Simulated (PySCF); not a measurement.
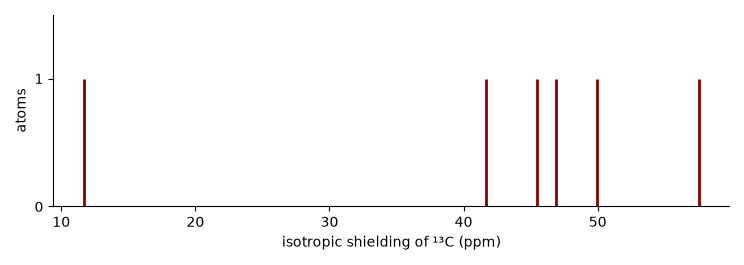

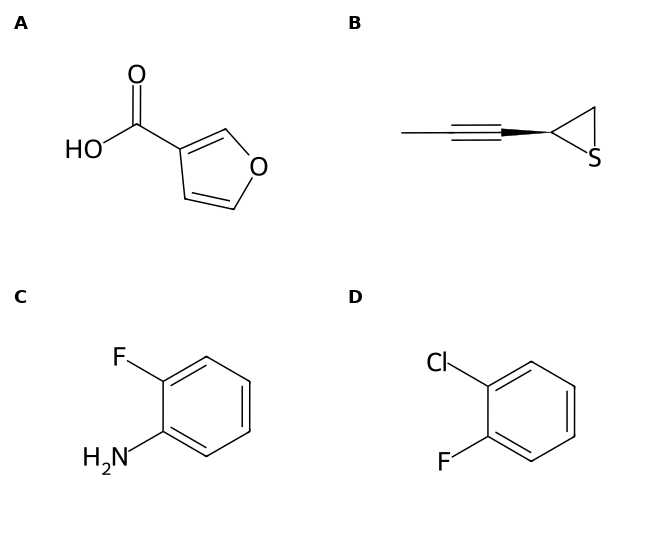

The sticks are computed shieldings of one of the molecules, for one fixed geometry (PBE0-D3(BJ)/def2-SVP) with near-equal lines merged to their mean. Low shielding means a high chemical shift. Method: GIAO CAM-B3LYP/pcSseg-1 NMR shielding, non-relativistic, gas phase (PySCF 2.14.0).

Which molecule gives this pattern?

Answer. D, `Fc1ccccc1Cl`. Its 6 C atoms give lines at 11.7, 41.7, 45.5, 46.9, 50.0, 57.5 ppm.

Timing: 4 timed runs behind this (CAM-B3LYP/pcSseg-1 NMR shielding; inputs of 12 to 14 atoms) took 14 to 22 s of wall time each, on one thread (processor not recorded).
